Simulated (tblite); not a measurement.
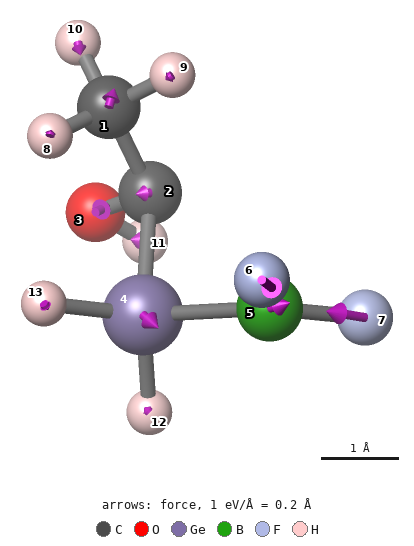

Starting geometry of C2H6BF2GeO (multiplicity 2) with the computed forces as purple arrows. The picture is a ball-and-stick view, seen from a free direction.

Theory: GFN2-xTB geometry optimisation, gas phase in tblite 0.8.0. 

Q: What follows when this structure is relaxed?

A: It isn't relaxed: the largest force vector, on F7, is 3.46 eV/Å. The final displacements have little in common with the starting forces (cosine between the two patterns 0.29). The energy falls by 137.6 kJ/mol in 111 geometry steps. The largest move after the best rigid fit is that of O3, 0.98 Å. Largest moves by element: O 0.98 Å, H 0.52 Å, C 0.48 Å, F 0.45 Å, B 0.17 Å, Ge 0.14 Å. Some distances before and after: B5–F7 1.447 → 1.321 Å, B5–F6 1.435 → 1.320 Å, Ge4–H13 1.539 → 1.497 Å, C1–H10 1.121 → 1.091 Å. Bond angles that change, for instance: C1–C2–Ge4 106.0° → 121.5°, O3–C2–Ge4 107.3° → 119.0°, F6–B5–F7 124.0° → 113.6°. Among other motions, groups turn about Ge4–B5 by about 20°. Cost: 0.5 s on 1 thread of Arm Neoverse V2, on a shared host.
